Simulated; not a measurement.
# What passes: Ag chain with two C atoms in line

The transmission of an Ag chain with two C atoms in line, at zero bias (PBE). The grey steps count the channels that the perfect lead has open at each energy, the most that could pass. Both spins are treated alike.

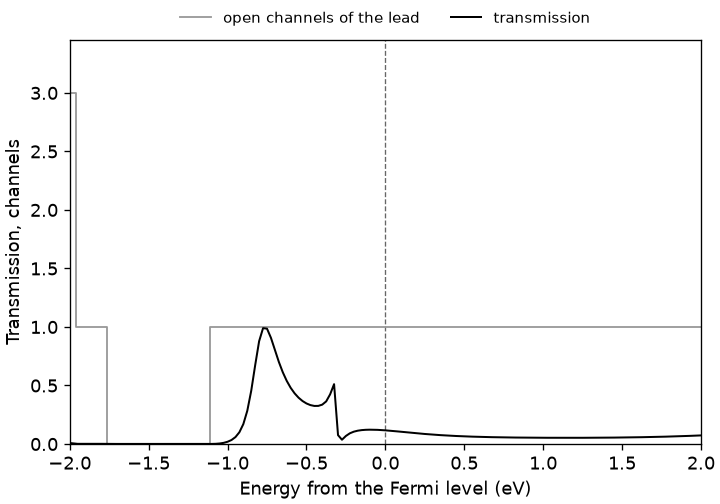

At the Fermi level the lead offers one channel for each spin, of which 0.116 gets through. That makes a conductance of 0.116 G₀ (G₀ = 2e²/h). The leads are straight, evenly spaced chains, which a free chain of such atoms needn't be. Between the leads the chain isn't straight: an atom stands 0.7 Å off the axis.

Values given without a source come from calculations.

Run time: 53 s on 4 threads of AMD EPYC 9R45 (Zen 5), shared host (SCF and transmission, PBE, Ag7C, 16 atoms, k-mesh 1×1×2, cutoff 420 eV).
